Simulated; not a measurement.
Consider V3MoSe8.

Input file:

```
crystal:
  lattice:
    - [3.3349250049, 0.0, 0.0]
    - [-1.6674625025, 2.888129774, 0.0]
    - [0.0, 0.0, 29.6108861995]
  atoms:
    - { symbol: V, position: [0.0, 0.0, 0.5], spin: 2.0 }
    - { symbol: V, position: [0.0, 0.0, 0.2536185471], spin: -2.0 }
    - { symbol: V, position: [0.0, 0.0, 0.7463814529], spin: -2.0 }
    - { symbol: Mo, position: [0.0, 0.0, 0.0], spin: 1.0 }
    - { symbol: Se, position: [0.3333333333, 0.6666666667, 0.056193487] }
    - { symbol: Se, position: [0.3333333333, 0.6666666667, 0.554014362] }
    - { symbol: Se, position: [0.6666666667, 0.3333333333, 0.199591803] }
    - { symbol: Se, position: [0.6666666667, 0.3333333333, 0.69237559] }
    - { symbol: Se, position: [0.6666666667, 0.3333333333, 0.30762441] }
    - { symbol: Se, position: [0.6666666667, 0.3333333333, 0.800408197] }
    - { symbol: Se, position: [0.3333333333, 0.6666666667, 0.943806513] }
    - { symbol: Se, position: [0.3333333333, 0.6666666667, 0.445985638] }
basis:
  ecutwfc: 500
kpoints:
  mp_grid: { grid: [12, 12, 2] }
  band_path:
    path:
      - [[0.0, 0.0, 0.0], [0.5, 0.0, 0.0], [0.33333333, 0.33333333, 0.0], [0.0, 0.0, 0.0], [0.0, 0.0, 0.5], [0.5, 0.0, 0.5], [0.33333333, 0.33333333, 0.5], [0.0, 0.0, 0.5]]
      - [[0.5, 0.0, 0.5], [0.5, 0.0, 0.0]]
      - [[0.33333333, 0.33333333, 0.5], [0.33333333, 0.33333333, 0.0]]
    npoints: 10
hamiltonian:
  xc: r2scan
scf:
  occupations: { method: gaussian, width: 0.01 }
  n_extra_bands: 30
output:
  forces: true
  stress: true
  eigenvalues: true
  populations: true
  dos: { projected: true, de: 0.02, nscf_kmesh: { grid: [15, 15, 3] } }
  bader: false
  write_density: true
  write_potential: true
  elf: true
  volumetric_format: npy
magnetization:
  spin_polarized: true
```

Command:

```sh
dft run input.yaml --threads 4 --pin off --max-ram 8192MiB --backend cpu --events-out ev --progress --plain --runs-dir out
```

Below, planes, directions and counts refer to the conventional cell (a = 3.33 Å, b = 3.33 Å, c = 29.61 Å, α = 90.00°, β = 90.00°, γ = 120.00°).

Space group P-6m2; a structure generated by program, which may or may not match a known phase; spin-polarised.

Method: DFT r2SCAN, scalar-relativistic, plane waves, PAW.

Q: What can the converged valence pseudo-density, electron localisation function and spin density tell about the bonding?

A: V–Se (2.50 Å): ρ at the midpoint is about 0.48 e/Å³; the ELF is about 0.60 at the midpoint.
Mo–Se (2.54 Å): ρ is about 0.53 e/Å³ halfway; the ELF is about 0.50 at the midpoint.
The largest spin moments sit on V: +1.1 μB and −1.1 μB (×2) in one cell of 12 atoms, with smaller moments on other sites: Se (±0.10 μB): ferrimagnetic (opposed moments on unlike sites) in this solution. The cell of the calculation (12 atoms) carries 1.0 μB of net spin moment.

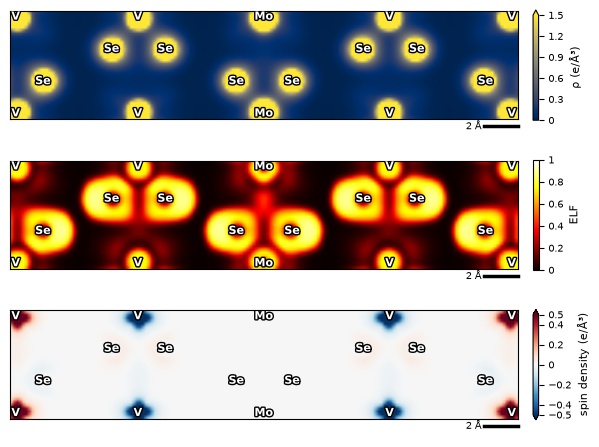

Computed valence pseudo-density, electron localisation function and spin density on the (110) plane of the conventional cell, in this order. 

Cost: the r2SCAN single point behind this (12 atoms in its input) took 17 min (wall time) on 4 threads of Intel Xeon at 2.5 GHz (Skylake/Cascade Lake), with a peak memory of 4.3 GiB. The host was shared with other jobs. The program was a development build.
